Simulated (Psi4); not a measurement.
**C4H− (SMILES [C-]#CC#C): HF/3-21G**

What is the energy change on altering one bond length of C4H− at HF/3-21G? 

The results are computed with Psi4 1.11.

5 further runs of the same task are left out: 5 that didn't finish.

## 1. Starting point

C4H− has 5 atoms, charge -1, and is taken as a singlet. As SMILES, `[C-]#CC#C`. The coordinates come from a GFN2-xTB relaxation.

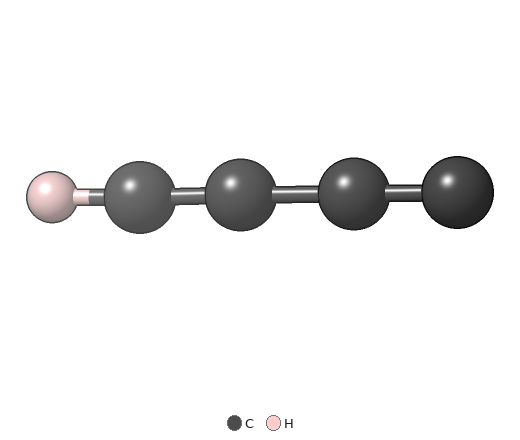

Viewed from a chosen angle; carbon dark grey, hydrogen pink.

## 2. Energy and forces at HF/3-21G

calc.py

```python
import psi4

psi4.set_memory(1600000000)
psi4.set_num_threads(1)
psi4.core.set_output_file('output.dat', False)

m = psi4.geometry("""
-1 1
C      0.564480    -2.022820     1.377900
C      0.286110    -1.017030     0.697000
C     -0.016620     0.078370    -0.053450
C     -0.303190     1.058470    -0.714560
H     -0.530780     1.903020    -1.306880
symmetry c1
""")

psi4.set_options({
    'basis': '3-21G',
    'puream': True,
    'e_convergence': 1e-09,
    'd_convergence': 1e-08,
    'scf_type': 'pk',
})

energy_value, wavefunction = psi4.gradient('scf', return_wfn=True)
psi4.oeprop(wavefunction, 'WIBERG_LOWDIN_INDICES', 'MULLIKEN_CHARGES', 'QUADRUPOLE')
print('gradient / Eh bohr^-1')
print(energy_value.np.round(6))
print(f'energy = {wavefunction.energy():.10f} Eh')
for k, v in sorted(psi4.core.scalar_variables().items()):
    print(f'{k:45s} {v:18.10f}')
```

The run is started by

```console
$ python calc.py
```

output.dat:

```text
[...]
  Running in c1 symmetry.
[...]
  Nuclear repulsion =   70.538694044706318
[...]
  Multiplicity = 1
[...]
  Nalpha       = 13
  Nbeta        = 13
[...]
    Number of basis functions: 38
[...]
   @RHF iter   1:  -150.96877829328650   -1.19539e+00   8.34527e-03 DIIS/ADIIS
[...]
   @RHF iter  12:  -151.03986602234238   -5.96856e-13   5.89446e-09 DIIS
[...]
    Orbital Energies [Eh]
    ---------------------
    Doubly Occupied:
       1A    -11.016486     2A    -10.975078     3A    -10.909550
       4A    -10.903265     5A     -0.855495     6A     -0.758465
       7A     -0.595185     8A     -0.508946     9A     -0.264358
      10A     -0.264353    11A     -0.172569    12A     -0.104745
      13A     -0.104737
[...]
  @RHF Final Energy:  -151.03986602234238
   => Energetics <=
    Nuclear Repulsion Energy =             70.5386940447063182
    One-Electron Energy =                -348.2906544386044061
    Two-Electron Energy =                 126.7120943715557360
    Total Energy =                       -151.0398660223423803
[...]
  -Total Gradient:
     Atom            X                  Y                   Z
    ------   -----------------  -----------------  -----------------
       1        0.003599214787    -0.012978571040     0.008661751770
       2       -0.005212503394     0.016345159183    -0.010452412147
       3        0.009598541787    -0.026779755482     0.016651002467
       4       -0.007055280298     0.018310015616    -0.010719681604
       5       -0.000929972882     0.005103151722    -0.004140660485
[...]
 Multipole Moments:
 ------------------------------------------------------------------------------------
     Multipole            Electronic (a.u.)      Nuclear  (a.u.)        Total (a.u.)
 ------------------------------------------------------------------------------------
 L = 1.  Multiply by 2.5417464519 to convert [e a0] to [Debye]
 Dipole X            :          0.1492634           -0.6091967           -0.4599333
 Dipole Y            :         -0.4968101            2.1841671            1.6873569
 Dipole Z            :          0.3387501           -1.4999588           -1.1612087
 Magnitude           :                                                    2.0993136
 L = 2.  Multiply by 1.3450342976 to convert [e a0^2] to [Debye ang]
 Quadrupole XX       :        -30.8707943           10.5715625          -20.2992318
 Quadrupole XY       :         39.5674795          -37.6574998            1.9099796
[...]
  Mulliken Charges: (a.u.)
   Center  Symbol    Alpha    Beta     Spin     Total
       1     C     3.05223  3.05223  0.00000 -0.10445
       2     C     3.23038  3.23038  0.00000 -0.46076
       3     C     3.12883  3.12883  0.00000 -0.25766
       4     C     3.22550  3.22550  0.00000 -0.45099
       5     H     0.36307  0.36307  0.00000  0.27387
   Total alpha = 13.00000, Total beta = 13.00000, Total charge = -1.00000
  Wiberg Bond Indices using Orthogonal Lowdin Orbitals:
[...]
```

On the terminal:

```text
gradient / Eh bohr^-1
[[ 0.003599 -0.012979  0.008662]
 [-0.005213  0.016345 -0.010452]
 [ 0.009599 -0.02678   0.016651]
 [-0.007055  0.01831  -0.01072 ]
 [-0.00093   0.005103 -0.004141]]
energy = -151.0398660223 Eh
CURRENT ENERGY                                   -151.0398660223
CURRENT REFERENCE ENERGY                         -151.0398660223
DD SOLVATION ENERGY                                 0.0000000000
HF KINETIC ENERGY                                 150.6473607969
HF POTENTIAL ENERGY                              -301.6872268193
HF TOTAL ENERGY                                  -151.0398660223
HF VIRIAL RATIO                                     2.0026054570
NUCLEAR REPULSION ENERGY                           70.5386940447
ONE-ELECTRON ENERGY                              -348.2906544386
PCM POLARIZATION ENERGY                             0.0000000000
PE ENERGY                                           0.0000000000
SCF ITERATION ENERGY                             -151.0398660223
SCF ITERATIONS                                     12.0000000000
SCF TOTAL ENERGY                                 -151.0398660223
TWO-ELECTRON ENERGY                               126.7120943716
```

Wall time 1.4 s (1 thread of Intel Xeon 6975P-C (Granite Rapids), shared host); peak memory 0.18 GiB.

## 3. The distorted shape

c4h.json

```json
{
  "schema_name": "qcschema_input",
  "schema_version": 1,
  "molecule": {
    "schema_name": "qcschema_molecule",
    "schema_version": 2,
    "symbols": ["C", "C", "C", "C", "H"],
    "geometry": [1.28173509, -4.62048998, 3.16346578, 0.75569203, -2.71982234, 1.87675127, 0.18361524, -0.64981634, 0.45860629, -0.35792358, 1.20230423, -0.79071054, -1.00302883, 3.59618661, -2.46964528],
    "molecular_charge": -1,
    "molecular_multiplicity": 1,
    "fix_symmetry": "c1"
  },
  "driver": "gradient",
  "model": {
    "method": "scf",
    "basis": "3-21G"
  },
  "keywords": {
    "puream": true,
    "e_convergence": 1e-09,
    "d_convergence": 1e-08,
    "scf_type": "pk",
    "scf_properties": ["DIPOLE", "LOWDIN_CHARGES", "MAYER_INDICES"]
  }
}
```

The run is started by

```console
$ psi4 --qcschema c4h.json -n 1 --memory 1600MB
```

stdout:

```text
[...]
  Running in c1 symmetry.
[...]
  Nuclear repulsion =   69.099090477425520
[...]
  Multiplicity = 1
[...]
  Nalpha       = 13
  Nbeta        = 13
[...]
    Number of basis functions: 38
[...]
   @RHF iter   1:  -150.83977609965007   -1.29120e+00   9.26714e-03 ADIIS/DIIS
[...]
   @RHF iter  12:  -150.93997980874175   -1.47793e-12   9.22119e-09 DIIS
[...]
    Orbital Energies [Eh]
    ---------------------
    Doubly Occupied:
       1A    -11.023171     2A    -11.021570     3A    -10.909332
       4A    -10.904198     5A     -0.858797     6A     -0.757306
       7A     -0.579701     8A     -0.381384     9A     -0.268330
      10A     -0.268325    11A     -0.172367    12A     -0.105817
      13A     -0.105812
[...]
  @RHF Final Energy:  -150.93997980874175
   => Energetics <=
    Nuclear Repulsion Energy =             69.0990904774255199
    One-Electron Energy =                -345.3659223404210366
    Two-Electron Energy =                 125.3268520542537487
    Total Energy =                       -150.9399798087417537
[...]
 Multipole Moments:
 ------------------------------------------------------------------------------------
     Multipole            Electronic (a.u.)      Nuclear  (a.u.)        Total (a.u.)
 ------------------------------------------------------------------------------------
 L = 1.  Multiply by 2.5417464519 to convert [e a0] to [Debye]
 Dipole X            :          0.2390799           -0.7136730           -0.4745931
 Dipole Y            :         -0.8233638            2.5718621            1.7484984
 Dipole Z            :          0.5656965           -1.7718663           -1.2061699
 Magnitude           :                                                    2.1765410
[...]
  -Total Gradient:
     Atom            X                  Y                   Z
    ------   -----------------  -----------------  -----------------
       1        0.003746624156    -0.013457913482     0.008958452588
       2       -0.005200670928     0.016621582950    -0.010686734268
       3        0.008278214842    -0.024047914671     0.015313209181
       4        0.020686341770    -0.081468199720     0.058329069093
       5       -0.027510509840     0.102352444923    -0.071913996594
[...]
```

The result, in JSON:

```text
{
 "driver": "gradient",
 "model": {
  "method": "scf",
  "basis": "3-21G"
 },
 "success": true,
 "return_result": [0.0037466241561532887, -0.013457913482025963, 0.008958452587749854, -0.005200670928065698, 0.016621582949742947, -0.010686734267769449, 0.0082782148417401, -0.02404791467099676, 0.015313209181368137, 0.02068634177037701, -0.08146819972006003, 0.05832906909250135, -0.027510509840219466, 0.10235244492273549, -0.07191399659399494],
 "properties": {
  "calcinfo_nbasis": 38,
  "calcinfo_nmo": 38,
  "calcinfo_nalpha": 13,
  "calcinfo_nbeta": 13,
  "calcinfo_natom": 5,
  "nuclear_repulsion_energy": 69.09909047742552,
  "return_energy": -150.93997980874175,
  "return_gradient": [0.0037466241561532887, -0.013457913482025963, 0.008958452587749854, -0.005200670928065698, 0.016621582949742947, -0.010686734267769449, 0.0082782148417401, -0.02404791467099676, 0.015313209181368137, 0.02068634177037701, -0.08146819972006003, 0.05832906909250135, -0.027510509840219466, 0.10235244492273549, -0.07191399659399494],
  "scf_one_electron_energy": -345.36592234042104,
  "scf_two_electron_energy": 125.32685205425375,
  "scf_dipole_moment": [-0.474593103065869, 1.7484983519600763, -1.2061698673186982],
  "scf_total_energy": -150.93997980874175,
  "scf_total_gradient": [0.0037466241561532887, -0.013457913482025963, 0.008958452587749854, -0.005200670928065698, 0.016621582949742947, -0.010686734267769449, 0.0082782148417401, -0.02404791467099676, 0.015313209181368137, 0.02068634177037701, -0.08146819972006003, 0.05832906909250135, -0.027510509840219466, 0.10235244492273549, -0.07191399659399494],
  "scf_iterations": 12
 }
}
```

It took 1.4 s on 1 thread of Intel Xeon 6975P-C (Granite Rapids), shared host; peak memory 0.18 GiB.

## 4. Summary of results

Level: HF/3-21G.

| quantity | value |
| --- | --- |
| first shape: total energy | -151.03987 Eh |
| first shape: HOMO energy | -2.85 eV |
| first shape: LUMO energy | 9.92 eV |
| first shape: HOMO–LUMO gap (to an unbound level, set by the basis) | 12.77 eV |
| first shape: largest force on an atom | 1.695 eV/Å |
| distorted shape: total energy | -150.93998 Eh |
| distorted shape: HOMO energy | -2.88 eV |
| distorted shape: LUMO energy | 7.43 eV |
| distorted shape: HOMO–LUMO gap (to an unbound level, set by the basis) | 10.31 eV |
| distorted shape: largest force on an atom | 6.586 eV/Å |
| energy change with the C4–H5 bond stretched from 1.056 to 1.584 Å | 2.718 eV |

With the C4–H5 bond stretched from 1.056 to 1.584 Å the energy rises by 2.72 eV (262 kJ/mol). The first shape isn't relaxed at this level, so the change isn't measured from a minimum. The largest force (first shape) is 1.70 eV/Å: the shape isn't a stationary point for this species at this level.
